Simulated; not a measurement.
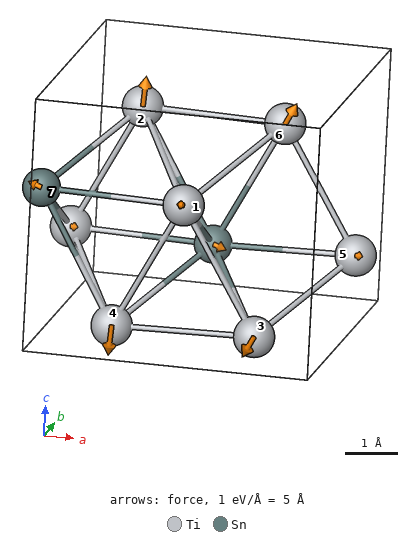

Starting geometry of an amorphous cell of composition Ti₃Sn (coarse preliminary run) with the computed forces as orange arrows. A ball-and-stick model of the cell of the calculation, seen from a free direction.

Case: atoms packed at random at 1.08 times the crystal's volume, relaxed further on a centred mesh.

Level of theory: DFT PBE, scalar-relativistic, plane waves, PAW.

The input:
```yaml
crystal:
  lattice:
    - [5.7962637419, -0.0093977265, 0.1282349229]
    - [0.0119762496, 4.7548993098, -0.0089751891]
    - [0.1524288082, 0.0111472305, 5.2534844893]
  atoms:
    - { symbol: Ti, position: [0.5093075551, 0.1170895112, 0.6007435861] }
    - { symbol: Ti, position: [0.2324647063, 0.6180494606, 0.8041475395] }
    - { symbol: Ti, position: [0.7790702332, 0.1177333647, 0.1092904901] }
    - { symbol: Ti, position: [0.2796666265, 0.117600751, 0.0970277358] }
    - { symbol: Ti, position: [0.0027922525, 0.6185550988, 0.3004410177] }
    - { symbol: Ti, position: [0.7330568626, 0.6179489169, 0.7918748571] }
    - { symbol: Sn, position: [0.0091558295, 0.1181183376, 0.6132194048] }
    - { symbol: Sn, position: [0.5029520461, 0.6175408943, 0.2879408533] }
  symmetry: { detect: false }
basis:
  ecutwfc: 420
kpoints:
  mp_grid: { grid: [4, 4, 4] }
hamiltonian:
  xc: pbe
scf:
  occupations: { method: gaussian, width: 0.1 }
  lower_state_search: "off"
output:
  forces: true
  stress: true
  eigenvalues: true
relax:
  adjacent_minimum: "off"
  f_tol: 0.04
  max_steps: 25
  cell: { stress_tol: 0.3 }
```

Command:
```bash
dft run input.yaml --threads 2 --pin off --max-ram 4096MiB --backend cpu --events-out ev --progress --plain --runs-dir out
```

> Is this structure relaxed? If not, where do the atoms go?

It isn't relaxed: the largest force vector, on Ti atoms, is 0.13 eV/Å. The final displacements follow the starting forces only in part (cosine between the two patterns 0.49). The largest moves relative to the cell, 0.16 Å, are those of Ti3 and Ti6. Ti3 goes along [−2 0 −1]. By element the largest moves are Ti 0.16 Å, Sn 0.03 Å. The volume changes by −0.2 %, with a 5.798 → 5.726 Å (−1.2 %), b 4.755 → 4.768 Å (+0.3 %), c 5.256 → 5.290 Å (+0.6 %), β 87.1° → 90.0°. Among the contacts that change: Ti1–Ti3 3.165 → 2.992 Å, Ti1–Ti4 2.867 → 2.988 Å, Ti2–Sn8 3.055 → 2.945 Å, Ti3–Ti6 2.925 → 2.831 Å. Over 5 accepted moves (7 points after the start) the energy falls by 47.3 meV per cell of the calculation. The largest force component goes from 0.13 to 0.029 eV/Å. Pressure: −0.06 GPa at the start and 0.03 GPa at the end. The line search rejected the trial step at point 5 of the run. At 1 point the geometry stayed and the basis and grid were re-selected for the new cell (energy shift of less than 0.05 meV per cell of the calculation at most each time). Cost: 59 s on 2 threads of Intel(R) Xeon(R) 6975P-C (Granite Rapids), with other jobs on the host, peak memory 0.58 GiB.

Limits of the set-up: the periodic images lie only 4.8 Å apart, so the values are limited by the cell's size.
